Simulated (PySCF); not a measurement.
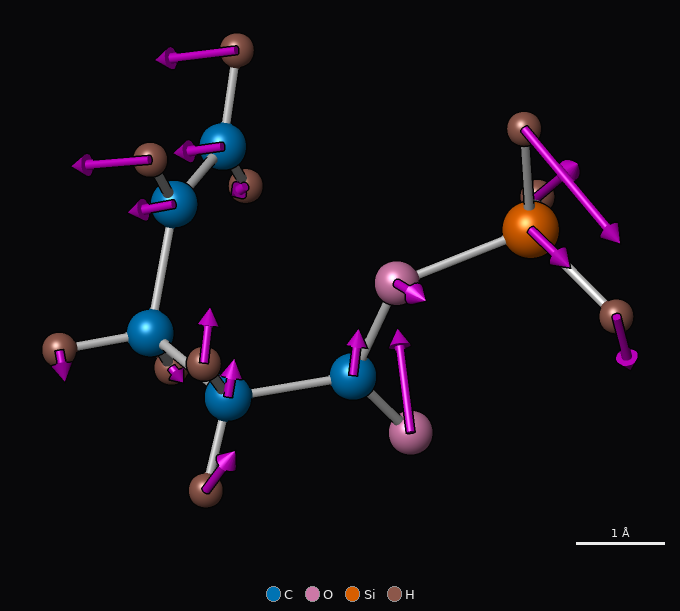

This is a relaxation of C5H10O2Si. The starting structure is drawn; purple arrows show the displacements, at their true length. The two geometries are superimposed by the best rigid fit.

A ball-and-stick model, seen at a tilt.

The start comes from GFN2-xTB. Its atoms were then displaced at random by about 0.01 Å.

These are results of PBE0-D3(BJ)/def2-SVP geometry optimisation, gas phase (PySCF 2.14.0, density-fitted response routines), not measurements. 

Q: Which element moves most?

A: Hydrogen: up to 1.90 Å, against 1.28 Å for oxygen.

Q: What did the optimiser do to the structure, and how much energy did it gain?

A: An H atom moves most after the best rigid fit: 1.90 Å. Largest moves by element: H 1.90 Å, O 1.28 Å, Si 0.74 Å, C 0.70 Å. Near-neighbour distances that change, for instance: C–C 1.584 → 1.526 Å, H–Si 1.436 → 1.486 Å, O–Si 1.672 → 1.721 Å, C–C 1.303 → 1.333 Å. Bond angles that change, for instance: C–O–Si 122.7° → 116.1°, C–C–H 111.8° → 106.1°, O–Si–H 97.1° → 102.6°. Among other motions, groups turn about C–C by about 65°. The energy falls by 29.3 kJ/mol in 17 geometry steps.

Time and hardware: the PBE0-D3(BJ)/def2-SVP geometry optimisation behind this (18 atoms in its input) needed 3.9 min on one thread of Arm Neoverse V1, with a peak memory of 0.69 GiB. The host was shared with other jobs, which can slow a run.
